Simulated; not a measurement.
**Single-point calculation, with input and output: GaBN2H6S**

The run: single-point calculation of GaBN2H6S, multiplicity 3, SMILES [NH2][GaH][B](N)S. Method and program: UKS PBE1PBE-d4/aug-cc-pVTZ.

The geometry comes from this level: PBE0-D4/def2-TZVP.

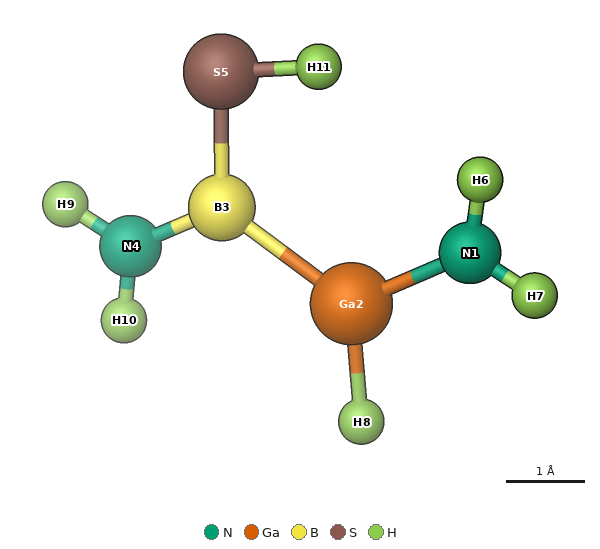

Figure 1. The structure (ball-and-stick view, seen at a tilt; atoms are numbered from 1 in the order of the input). Sticks mark near contacts. Bond lengths as drawn: B–Ga 2.09 Å, B–N 1.40 Å, B–S 1.82 Å, Ga–H 1.58 Å, Ga–N 1.82 Å, H–N 1.00 to 1.01 Å and H–S 1.34 Å.

## The input
```yaml
crystal:
  periodic: [false, false, false]
  atoms:
    - {symbol: N, position_ang: [-0.870621, 2.145143, -0.347387]}
    - {symbol: Ga, position_ang: [0.296679, 0.803364, -0.743466]}
    - {symbol: B, position_ang: [0.229756, -0.989582, 0.328817]}
    - {symbol: N, position_ang: [1.127294, -2.017703, 0.034028]}
    - {symbol: S, position_ang: [-0.968649, -1.297669, 1.666267]}
    - {symbol: H, position_ang: [-1.576082, 2.112235, 0.368809]}
    - {symbol: H, position_ang: [-0.883387, 3.027996, -0.829618]}
    - {symbol: H, position_ang: [1.277318, 1.178088, -1.919421]}
    - {symbol: H, position_ang: [1.149724, -2.905716, 0.511071]}
    - {symbol: H, position_ang: [1.822011, -1.936065, -0.687433]}
    - {symbol: H, position_ang: [-1.604032, -0.120081, 1.618343]}
basis:
  gaussian: {orbitals: aug-cc-pVTZ}
magnetization: {spin_polarized: true, initial_magnetization: 2}
hamiltonian: {xc: {name: PBE1PBE}, dispersion: d4}
scf: {lower_state_search: light}
```

Run on 4 threads of Arm Neoverse V1, 23 GiB of memory available, shared host.

Command:
```bash
dft run in.yaml --threads 4 --pin off --events-out ev --progress --plain --max-ram 10444MiB
```

## Log
```
Error: YAML parse error: error: line 18 column 19: hamiltonian.xc: no functional is named "PBE1PBE"; the names, which are not case-sensitive, are SVWN5, SPW92, PBE, PBE0, PBEsol, revPBE, revPBE0, RPBE, rPW86-PBE, HSE06, wPBEh, LC-wPBE, HISS, HF, BLYP, B3LYP, B3LYP5, BHLYP, CAM-B3LYP, r2SCAN, r2SCANh, r2SCAN0, r2SCAN50, B97, wB97, wB97X, wB97X-V, B97M-V, wB97M-V, B2PLYP, B2GP-PLYP, PBE0-DH, PBE-QIDH
  --> <input>:18:19
   |
16 |   gaussian: {orbitals: aug-cc-pVTZ}
17 | magnetization: {spin_polarized: true, initial_magnetization: 2}
18 | hamiltonian: {xc: {name: PBE1PBE}, dispersion: d4}
   |                   ^ hamiltonian.xc: no functional is named "PBE1PBE"; the names, which are not case-sensitive, are SVWN5, SPW92, PBE, PBE0, PBEsol, revPBE, revPBE0, RPBE, rPW86-PBE, HSE06, wPBEh, LC-wPBE, HISS, HF, BLYP, B3LYP, B3LYP5, BHLYP, CAM-B3LYP, r2SCAN, r2SCANh, r2SCAN0, r2SCAN50, B97, wB97, wB97X, wB97X-V, B97M-V, wB97M-V, B2PLYP, B2GP-PLYP, PBE0-DH, PBE-QIDH
19 | scf: {lower_state_search: light}
   |
```

## What the run reported

```json
{"quantity": "outcome", "value": "refused by the program"}
```

## Diagnosis

This input holds a deliberate fault: method. The program refused the input: “YAML parse error: error: line 18 column 19: hamiltonian.xc: no functional is named "PBE1PBE" …”

The run behind this (11 atoms in its input) lasted 0.05 s of wall time on 4 threads of Arm Neoverse V1. The machine was shared, and the program was a development build.
